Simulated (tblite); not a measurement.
**Frequency calculation, with input and output: C4H9BGeO2**

- system: C4H9BGeO2
- method: GFN2-xTB harmonic vibrations, gas phase (tblite 0.8.0)

It belongs to a series of runs on one base structure; here: GeH2 inserted into a C-O bond.

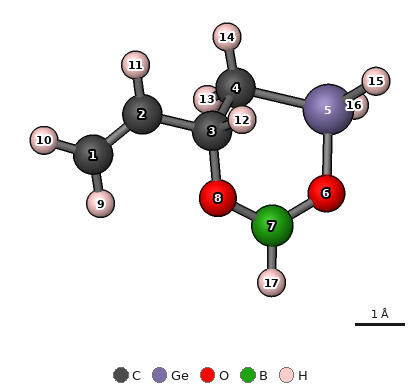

**Figure 1.** The structure as given in the input (ball-and-stick view, seen at a tilt; atoms are numbered from 1 in the order of the input). Sticks mark near contacts.

**Key numbers**

| quantity | value |
| --- | --- |
| outcome | converged |
| total energy | −667.3046 eV |
| zero-point energy | 76.1160 kcal/mol |
| hardware | 1 CPU thread, shared host |
| wall time | 0.62 s |
| peak memory | 0.16 GiB |

**Input file**
```
{"job": {"kind": "ir", "xc": "GFN2-xTB", "basis": "xTB"}, "charge": 0, "multiplicity": 1}
C      2.616592    -0.425116    -0.865725
C      1.909888    -0.225625     0.229433
C      0.494290     0.287325     0.248626
C     -0.433766    -0.805617     0.814631
Ge    -2.256740    -0.021244     0.888776
O     -2.214691     0.969439    -0.563331
B     -1.132118     1.079987    -1.368150
O      0.121240     0.727649    -1.039589
H      2.206519    -0.201791    -1.835374
H      3.623397    -0.803981    -0.830159
H      2.310817    -0.445522     1.210246
H      0.451852     1.157383     0.930358
H     -0.429516    -1.661593     0.136561
H     -0.054235    -1.133650     1.780676
H     -2.514871     0.940514     2.025893
H     -3.432232    -0.941494     0.675315
H     -1.273422     1.515367    -2.448098
```

The first line tells a small driver script what to run in tblite; the rest is the geometry in Å.

Launched with:
```bash
OMP_NUM_THREADS=1 python <driver script> task.json out
```

**What the program printed**
```
mode    cm-1     km/mol
  1      57.7      0.12
  2      97.0      0.73
  3     119.3      0.06
  4     207.9      2.11
  5     249.7     10.32
  6     277.8      1.69
  7     305.6      6.35
  8     407.4     30.51
  9     437.7     12.01
 10     509.9     79.44
 11     540.0      0.51
 12     581.6     17.55
 13     603.7     37.85
 14     626.1     34.89
 15     686.5    132.08
 16     691.8     24.87
 17     773.3     53.78
 18     774.8     85.86
 19     801.9    236.20
 20     877.5     26.62
 21     899.2     17.33
 22     964.8      8.60
 23    1015.6     15.28
 24    1021.6     20.60
 25    1048.9     11.12
 26    1068.2      3.25
 27    1107.5     80.46
 28    1152.8     90.25
 29    1179.4     46.38
 30    1240.3    514.99
 31    1273.2     41.85
 32    1289.0      0.47
 33    1313.4     37.36
 34    1390.7      0.51
 35    1429.7      2.06
 36    1714.3      6.87
 37    1896.0    249.96
 38    1959.8    539.10
 39    2612.5    198.33
 40    2782.5     65.30
 41    2957.8     24.36
 42    2990.9     17.30
 43    3055.2     40.01
 44    3110.5     17.28
 45    3142.7     31.91
```

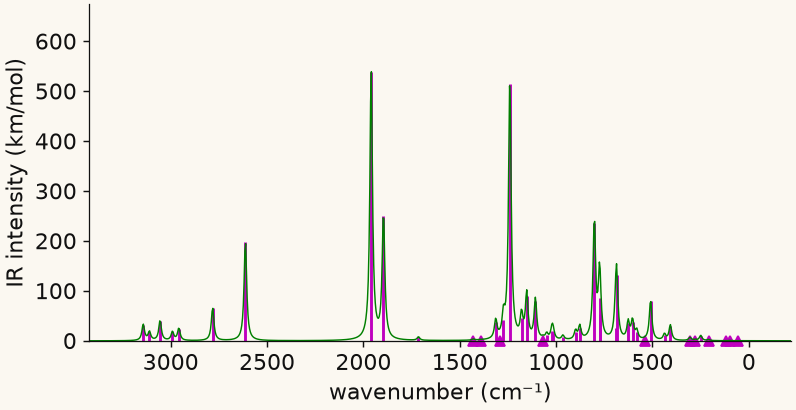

**Figure 2.** Harmonic infrared spectrum, unscaled: sticks (degenerate modes added up, dark ones marked on the axis) with a Lorentzian envelope of 16 cm⁻¹ full width, scaled to the tallest stick. 45 modes from 58 to 3143 cm⁻¹, none imaginary. The strongest line is at 1960 cm⁻¹ (539 km/mol).

Hardware: one thread of Arm Neoverse V1. The machine was shared with other jobs.
